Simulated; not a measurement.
The input:

```
crystal:
  lattice:
    - [0.0, 1.955287, 1.955287]
    - [1.955287, 0.0, 1.955287]
    - [1.955287, 1.955287, 0.0]
  atoms:
    - { symbol: B, position: [0.0, 0.0, 0.0] }
    - { symbol: Be, position: [0.25, 0.25, 0.25] }
  symmetry: { tolerance: 0.0003 }
kpoints:
  mp_grid: { grid: [15, 15, 15], shift: [0, 0, 0] }
  band_path:
    path:
      - [0.0, 0.0, 0.0]
      - [-0.5, -0.5, 0.0]
      - [-0.375, -0.375, 0.25]
      - [-0.375, 0.0, 0.375]
      - [0.0, 0.0, 0.0]
      - [0.0, 0.0, 0.5]
      - [-0.5, -0.25, 0.25]
      - [-0.5, -0.5, 0.0]
    npoints: 8
magnetization:
  spin_polarized: false
scf:
  occupations: { method: fermi_dirac }
  lower_state_search: "off"
  max_iter: 200
hamiltonian:
  pseudopotentials: { kind: paw }
  xc: pbe
basis:
  ecutwfc: 420
  fft_grid_basis: typed
output:
  forces: true
  stress: true
  eigenvalues: true
  bader: true
  populations: true
  elf: true
  write_potential: true
  volumetric_format: npy
  dos:
    e_range: [-12, 8]
    de: 0.05
    projected: { site_lists: { B: [B], Be: [Be] } }
checkpoint:
  read: saved_state
```

Predict the main features of the band structure. The path is Γ–X–U–K–Γ–L–W–X.

A metal: 3 bands cross the Fermi level along this path. Bands cross the Fermi level on Γ–X, X–U, U–K, K–Γ, Γ–L and L–W, and not on W–X. At L the nearest levels lie 5.78 eV below and 3.00 eV above the Fermi level.

The structure was built from a prototype or by substitution, so it need not be a known phase. The cell is at 67 GPa in this functional.

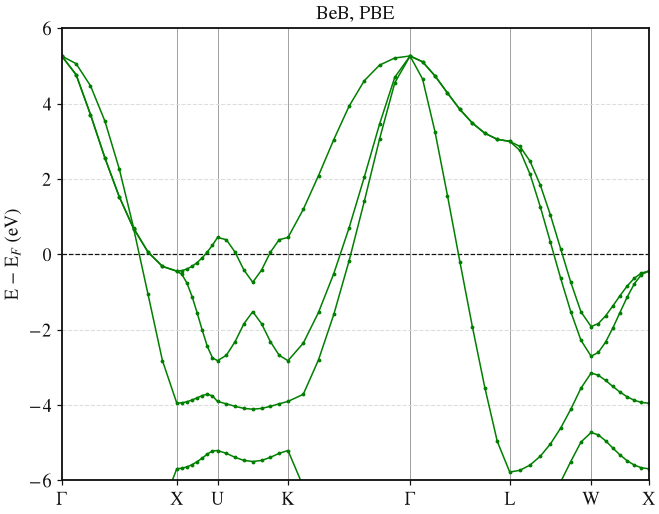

Band structure. Energies are counted from the Fermi level. The path runs straight from each named point to the next.

Cost: the run behind this (2 atoms in its input, 3 SCF iterations) needed 17 s on one thread (processor not recorded). The program was a development build.
